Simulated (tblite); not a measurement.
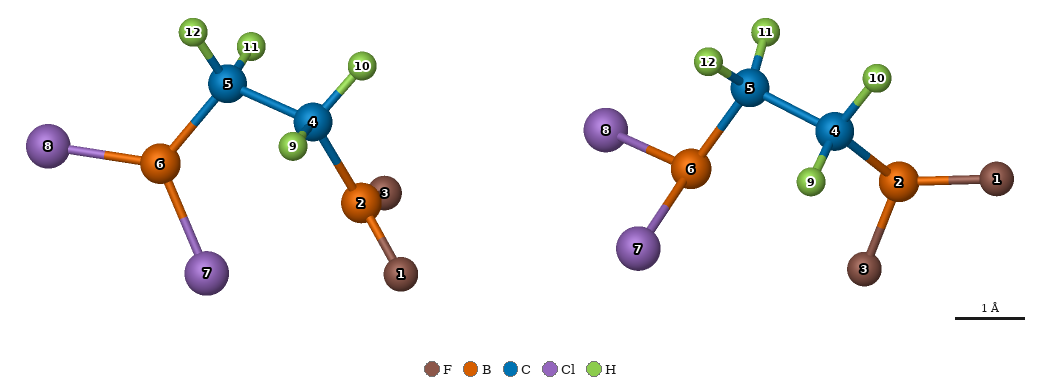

Two geometries of C2H4B2Cl2F2, drawn at one scale. One is the start of a relaxation, the other its converged end. A ball-and-stick model, seen at a tilt.

Computed with GFN2-xTB geometry optimisation, gas phase in tblite 0.8.0. 

Q: Which geometry has the lower energy?

A: The left one is the relaxed one. The atom that moves furthest after the best rigid fit is F1 (1.87 Å). By element the largest moves are F 1.87 Å, Cl 1.78 Å, H 0.61 Å, B 0.53 Å, C 0.17 Å. Some distances before and after: B2–Cl7 4.041 → 2.513 Å, B6–Cl8 1.865 → 1.704 Å, B6–Cl7 1.874 → 1.730 Å, F1–B2 1.450 → 1.323 Å. Bond angles that change, for instance: C5–B6–Cl8 115.2° → 123.7°, F1–B2–C4 114.5° → 122.6°, Cl7–B6–Cl8 112.0° → 119.5°. The energy falls by 192.9 kJ/mol in 147 geometry steps. Cost: 0.85 s on 1 thread of Arm Neoverse V2 (shared host).
